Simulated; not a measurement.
**LaBi: single-point calculation**

- system: LaBi (2 atoms in the cell)
- method: DFT PBE, spin-orbit coupling, plane waves, PAW

It belongs to a series of runs on one base structure; here: states of the whole zone by energy, transport at constant relaxation time. Figures and captions count atoms from 1; the log counts them from 0 in places.

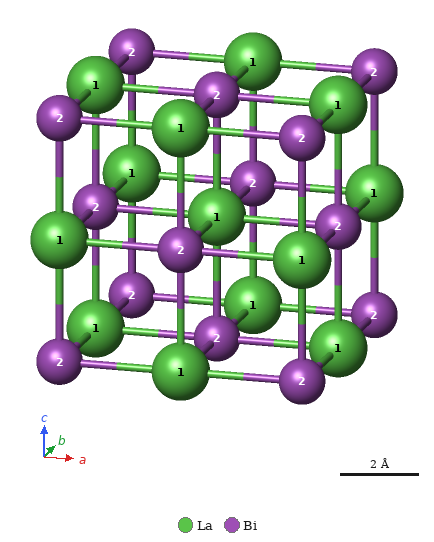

Fig. 1: The input geometry (ball-and-stick view of the cell 4 times as large as that of the calculation, set on its symmetry axes, seen slightly off an axis; atoms are numbered from 1 in the order of the input). An atom can appear more than once, as a periodic image.

**The input**
```yaml
crystal:
  lattice:
    - [0.0, 3.2824999531, 3.2824999531]
    - [3.2824999531, 0.0, 3.2824999531]
    - [3.2824999531, 3.2824999531, 0.0]
  atoms:
    - { symbol: La, position: [0.5, 0.5, 0.5] }
    - { symbol: Bi, position: [0.0, 0.0, 0.0] }
basis:
  ecutwfc: 420
  ecutrho_ratio: 4
kpoints:
  mp_grid: { grid: [8, 8, 8] }
hamiltonian:
  xc: pbe
scf:
  occupations: { method: gaussian, width: 0.05 }
output:
  forces: true
  stress: true
  eigenvalues: true
  populations: true
  hubbard: { sites: [{ species: La, l: f }] }
  states_by_energy: { minimum_broadening: 0.05 }
magnetization:
  noncollinear: true
  spin_orbit: true
```

Launch command:
```bash
dft run input.yaml --threads 4 --pin off --max-ram 9216MiB --backend cpu --events-out ev --progress --plain --runs-dir out
```

**Output**
```
La: projections on atomic orbitals take those of the free atom [Kr 4d10] 4f0 5s2 5p6 5d1 6s2, of charge +0.00 (hamiltonian.pseudopotentials.projection_atoms); the dataset's partial waves leave at most 8.5e-6 of an orbital's norm unspanned inside its sphere
Engine: dft, x86_64-unknown-linux-gnu
Pseudopotentials: kind: paw_fr
Pseudopotential: La, paw_fr, valence charge 11, recommended cutoff 420 eV (normal), La.paw#standard-fr
Pseudopotential: Bi, paw_fr, valence charge 15, recommended cutoff 420 eV (normal), Bi.paw#standard-fr
Functional definition: PBE
  parameter kappa = 0.804
  parameter beta = 0.06672455060314922
  exchange = pbe_x(kappa = kappa, mu = beta*pi^2/3)
  correlation = pbe_c(beta = beta)
non-collinear run that drives no moment, with spin-orbit: no starting moment large enough to seed its density (crystal.atoms[].spin), no starting occupations that ask for one, no magnetisation constraint and no magnetic field, so the semilocal B_xc is pinned to zero
Crystal: 2 atoms, lattice volume = 70.737 Å³
Basis set: ecut = 420 eV, 1411 PW (Γ), exchange–correlation on 64×64×64 points (8 copies of the dense FFT grid, shifted against one another)
Bands: 34, of which v1, the nominal top of the filled ones, is band 26 counted from 1 (25 counted from 0)
Symmetry: 48 space group operations + 48 with time reversal
Magnetic group: BNS 225.117 (UNI 1619), of the structure as read, at distance tolerance 4.1e-5 Å
k-points: 29 of 512
Projection manifold: j_resolved (fully-relativistic pseudo-atomic orbitals)
Non-local potential: La, projectors of the file, l = 0: 3, l = 1: 4, l = 2: 4, l = 3: 6
Non-local potential: Bi, projectors of the file, l = 0: 2, l = 1: 4, l = 2: 4, l = 3: 4
PAW form: soft (Blöchl's): semilocal exchange-correlation on the pseudo side does not see the compensation charge
PAW one-centre angular grid: La, 590 points (default); XC on 64 Gauss nodes
PAW one-centre angular grid: Bi, 590 points (default); XC on 96 Gauss nodes
Initial density: superposition of atomic densities (chi_scale 0.1, normalization cell, long waves kept (reshape's long-wave potential 0.00 eV rms))
Initial wavefunctions: pseudopotential atomic-orbital guess
Functional: x = pbe(κ = 0.804, μ = 0.2195149727645171), c = pbe(β = 0.06672455060314922)
SCF iter   1: F=—  HF=-18696.307831 eV  |F-HF|=—  |Δ(HF+E_count)|=         —  Δρ=3.11e-2  dr2=1.26e0  dr2_m=0.00e0 (ungated)  ethr=3.10e-3  |M|=0.00e0 ∫|m|=0.00e0 μB  |m|>n=0.0e0 m-floor=0.0e0 τ_xc=0.0e0  β_m=0.30  ⟨swp⟩=4.6  Hψ=2326  notcnv=0
preconditioner: auto → Kerker (q_TF=auto, 2.309 Å⁻¹)  [metal: Δε(μ)=0.068 eV  Ē_g=14.695 eV  σ=0.050 eV  W_gap=0.50  n_scr=14 (ndim 8)  ℏωp=21.6 eV  f_vac=0.000  D(μ)=0.56/eV (n_scr^D=0)]
spin=Noncollinear: Kerker preconditioning applied to the charge; magnetization (m_x, m_y, m_z) channels mix plain (no charge-response kernel on spin).
SCF iter   2: F=—  HF=-18696.081822 eV  |F-HF|=—  |Δ(HF+E_count)|=   2.26e-1  Δρ=2.13e-2  dr2=5.38e-1  dr2_m=0.00e0 (ungated)  ethr=3.10e-3  |M|=0.00e0 ∫|m|=0.00e0 μB  |m|>n=0.0e0 m-floor=0.0e0 τ_xc=0.0e0  β_m=0.56  ⟨swp⟩=3.7  Hψ=959  notcnv=0  defer=56
preconditioner: auto → none  [insulator: Δε(μ)=0.076 eV  Ē_g=13.538 eV  σ=0.050 eV  W_gap=0.61  n_scr=14 (ndim 8)  ℏωp=19.7 eV  f_vac=0.000  D(μ)=0.58/eV (n_scr^D=0)  ε∞_Penn≈3.1]
SCF iter   3: F=—  HF=-18695.935862 eV  |F-HF|=—  |Δ(HF+E_count)|=   1.46e-1  Δρ=4.23e-3  dr2=1.66e-2  dr2_m=0.00e0 (ungated)  ethr=2.07e-3  |M|=0.00e0 ∫|m|=0.00e0 μB  |m|>n=0.0e0 m-floor=0.0e0 τ_xc=0.0e0  β_m=0.64  ⟨swp⟩=3.1  Hψ=964  notcnv=0  defer=56
SCF iter   4: F=—  HF=-18695.935443 eV  |F-HF|=—  |Δ(HF+E_count)|=   4.18e-4  Δρ=1.50e-3  dr2=2.14e-3  dr2_m=0.00e0 (ungated)  ethr=6.38e-5  |M|=0.00e0 ∫|m|=0.00e0 μB  |m|>n=0.0e0 m-floor=0.0e0 τ_xc=0.0e0  β_m=0.60  ⟨swp⟩=4.4  Hψ=1144  notcnv=0  defer=58
SCF iter   5: F=—  HF=-18695.935002 eV  |F-HF|=—  |Δ(HF+E_count)|=   4.41e-4  Δρ=2.89e-4  dr2=9.35e-5  dr2_m=0.00e0 (ungated)  ethr=8.24e-6  |M|=0.00e0 ∫|m|=0.00e0 μB  |m|>n=0.0e0 m-floor=0.0e0 τ_xc=0.0e0  β_m=0.73  ⟨swp⟩=3.0  Hψ=997  notcnv=0  defer=58
SCF iter   6: F=—  HF=-18695.934989 eV  |F-HF|=—  |Δ(HF+E_count)|=   1.31e-5  Δρ=4.15e-5  dr2=1.48e-6  dr2_m=0.00e0 (ungated)  ethr=3.60e-7  |M|=0.00e0 ∫|m|=0.00e0 μB  |m|>n=0.0e0 m-floor=0.0e0 τ_xc=0.0e0  β_m=0.85  ⟨swp⟩=2.4  Hψ=809  notcnv=0  defer=58
SCF iter   7: F=-18695.934988 eV  HF=-18695.934988 eV  |F-HF|=4.85e-8  |Δ(HF+E_count)|=   4.18e-7  Δρ=5.75e-6  dr2=6.11e-8  dr2_m=0.00e0 (ungated)  ethr=3.85e-10  |M|=0.00e0 ∫|m|=0.00e0 μB  |m|>n=0.0e0 m-floor=0.0e0 τ_xc=0.0e0  ⟨swp⟩=16.0  Hψ=3282  notcnv=0
SCF 1 converged in 7 iterations: F = -18695.934988 eV  dr2 = 6.11e-8
  greatest PAW one-centre occupation: 0.984 electrons in one spin orbital (limit 2), on the Bi atom at site 1 (counted from 0), in its partial waves of l = 2
```

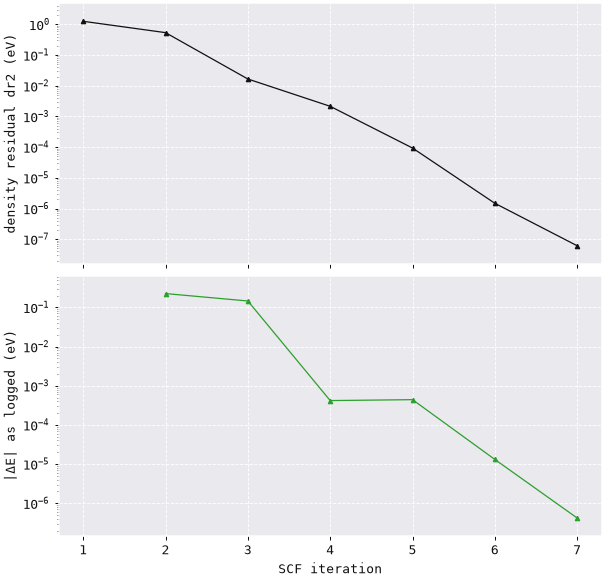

Fig. 2: Convergence of the self-consistent field: density residual dr2 and size of the energy change against the SCF iteration. The residual falls at every step.

```
NSCF: frozen V_eff on 8 k-points
SCF converged after 7 iterations
Magnetization: |M| = 0.0000 μB,  M = (+0.0000, +0.0000, +0.0000) μB
Absolute magnetization: 0.0000 μB (∫|m|)
  site 0: m = (+0.0000, +0.0000, +0.0000) μB, |m| = 0.0000 μB  (R = 1.35 Å)
  site 1: m = (+0.0000, +0.0000, +0.0000) μB, |m| = 0.0000 μB  (R = 1.35 Å)
Free energy (F): -18695.934988 eV
Harris-Foulkes:  -18695.934988 eV  (|F-HF|=4.85e-8)
Internal energy: -18695.934710 eV  (E = F + TS)
E sigma→0 (E₀):  -18695.934849 eV
Entropy (-TS):   -0.000279 eV (-0.139 meV/atom)
Fermi energy:    10.517926 eV
--- Per-component energies (eV) ---
  E_band       = -140.873737
  E_kinetic    = 497.628363
  E_local      = -1940.090672  (includes V_loc(G=0)·N_el)
  E_nonlocal   = 653.867226
  E_hartree    = 645.780120
  E_xc         = -290.648300
  E_vxc        = -291.897398  (∫ρ·V_xc dr)
  E_paw        = -16128.324983  (= ΣΔE_a)
  E_vpaw       = -351.936363  (= ΣTr[D̂ρ^β])
  E_aug_tail   = -0.000389  (compensation charges beyond the density's cutoff)
  E_ewald      = -2134.146076
  E_smearing   = -0.000279  (= −TS)
  E_closure    = 0.000000  (closes the sum)
  Σ components = -18695.934988   (vs F -18695.934988, Δ=0.00e0)
--- Forces (eV/Å), atoms counted from 1 ---
  atom   1  La     0.00000000     0.00000000     0.00000000
  atom   2  Bi    -0.00000000     0.00000000     0.00000000
  max |Σ_I F_I| component: 1.51e-29 eV/Å
--- Stress (GPa, compression-positive) ---
        1.931608      -0.000000      -0.000000
       -0.000000       1.931608      -0.000000
       -0.000000       0.000000       1.931608
  P = ⅓ Tr σ = 1.9316 GPa (19.316 kbar)
--- Band table (eV; the first three rows and the last of 29) ---
  k-point 0: bands = ["-22.4305", "-22.4305", "-12.9401", "-12.9401", "-12.9401", "-12.9401", "-9.9786", "-9.9786", "-9.9786", "-9.9786", "-9.9443", "-9.9443", "-7.8063", "-7.8063", "-5.3508", "-5.3508", "-5.3508", "-5.3508", "-0.0725", "-0.0725", "9.1956", "9.1956", "10.9421", "10.9421", "10.9421", "10.9421", "11.4637", "11.4637", "11.4637", "11.4637", "11.5945", "11.5945", "11.9818", "11.9818"]
  k-point 1: bands = ["-22.4281", "-22.4281", "-12.9406", "-12.9406", "-12.9401", "-12.9401", "-9.9850", "-9.9850", "-9.9797", "-9.9797", "-9.9436", "-9.9436", "-7.8096", "-7.8096", "-5.3934", "-5.3934", "-5.3456", "-5.3456", "0.0736", "0.0736", "8.7405", "8.7405", "10.1428", "10.1428", "10.4206", "10.4206", "11.4958", "11.4958", "11.6335", "11.6335", "11.7028", "11.7028", "12.1141", "12.1141"]
  k-point 2: bands = ["-22.4223", "-22.4223", "-12.9421", "-12.9421", "-12.9401", "-12.9401", "-10.0007", "-10.0007", "-9.9823", "-9.9823", "-9.9420", "-9.9420", "-7.8186", "-7.8186", "-5.4879", "-5.4879", "-5.3329", "-5.3329", "0.4382", "0.4382", "7.8407", "7.8407", "9.1263", "9.1263", "9.6701", "9.6701", "11.5606", "11.5606", "11.9035", "11.9035", "11.9468", "11.9468", "12.2274", "12.2274"]
  k-point 28: bands = ["-22.4110", "-22.4110", "-12.9404", "-12.9404", "-12.9322", "-12.9322", "-9.9939", "-9.9939", "-9.9667", "-9.9667", "-9.9363", "-9.9363", "-7.8799", "-7.8799", "-5.5338", "-5.5338", "-5.4839", "-5.4839", "0.6111", "0.6111", "7.8283", "7.8283", "9.0144", "9.0144", "9.0329", "9.0329", "11.8027", "11.8027", "11.8609", "11.8609", "12.0916", "12.0916", "12.3152", "12.3152"]
--- Löwdin populations: 2 sites ---
  site symbol       q [e]
     0     La     10.6450
     1     Bi     15.3247
  spilling = 0.001165 (of n_electrons = 26.000000)
--- Occupation matrices: 1 shell (Löwdin-built; ε = 2.00e-2, provisional) ---
  La0 f_4F: site group Oh (m-3m)
  La0 f_4F spinor Tr n = 0.1752  λ = 0.002 0.002 0.008 0.008 0.008 0.008 0.010 0.010 0.016 0.016 0.022 0.022 0.022 0.022  [14× z3 0.14 (T1u 0.43) G3/2u(0.57)]
  Tr n, λ and their labels are of the run-group-symmetrised matrices; stabiliser: 96 of 96 elements of G0×{1,Θ} (closed), max defect 1.1e-16 at τ = 4.2e-3
```

**File populations.tsv**
```
# site	symbol	l	j	q
# orbitals = lowdin
# n_electrons = 26.000000
# spilling = 0.001165
# projection_atom_La: [Kr 4d10] 4f0 5s2 5p6 5d1 6s2
0	La	0_5S	0.5	1.952381
0	La	0_6S	0.5	0.434651
0	La	1_5P	0.5	1.991998
0	La	1_5P	1.5	3.978576
0	La	2_5D	1.5	0.964498
0	La	2_5D	2.5	1.147689
0	La	3_4F	2.5	0.081576
0	La	3_4F	3.5	0.093616
1	Bi	0_6S	0.5	1.655992
1	Bi	1_6P	0.5	1.407844
1	Bi	1_6P	1.5	2.274077
1	Bi	2_5D	1.5	3.995870
1	Bi	2_5D	2.5	5.990949
```

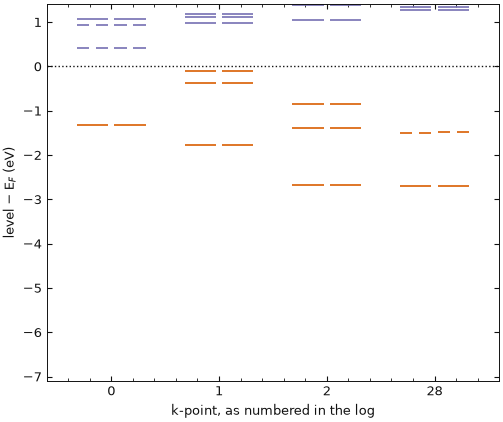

Fig. 3: Kohn–Sham levels near the Fermi level (dotted) at the few k-points that the log prints; levels within 0.02 eV of each other stand side by side. The system is metallic on the full mesh.

**Summary**

```csv
quantity,value
outcome,converged
space group (tolerance 0.01 Å),Fm-3m (225)
electrons treated,26
free energy,−18695.9350 eV
Fermi energy,10.518 eV
gap on the k-point mesh,none (metallic)
net moment of the cell,0.00 μB
integrated absolute moment,0.00 μB
pressure,1.93 GPa
largest force (length of the vector),under 0.001 eV/Å
hardware,"4 threads of Intel Xeon @ 2.50GHz (Skylake/Cascade Lake), 12 GiB of memory available, shared host"
wall time,8.6 min (CPU time 34 min)
peak memory,1.4 GiB
```
